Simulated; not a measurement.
# A vibronic line shape

A model of a colour centre with displaced harmonic modes; the modes are chosen for illustration and stand for no material. The left panel shows four vibrations and how strongly an electronic transition excites each, the right one the spectrum that follows, at 0 K, 4 K and 600 K. The transition without any vibration lies at 2.610 eV (dashed).

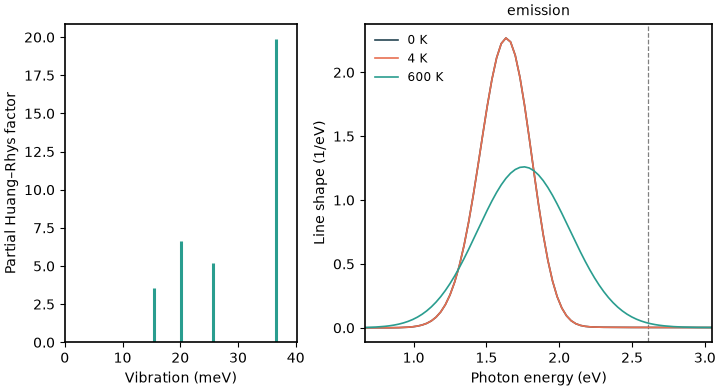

The Huang–Rhys factors add up to 35.38, the mean number of quanta that the transition leaves behind at low temperature. The mode at 36.5 meV carries the largest part of the relaxation energy, which is 1.05 eV in all. At absolute zero the zero-phonon line has a share exp(−35.38) = 4.3 × 10⁻¹⁶ of the line shape, before the factor of the photon energy that emission and absorption add, so the spectrum is all sideband. From 0 K to 600 K the emission's width at half height goes from 384 to 704 meV.

Unless a measurement is named, the values are calculated.

The run (sum-sidebands (post-processing)) took 2.2 s on 1 thread of Arm Neoverse N1, shared host.
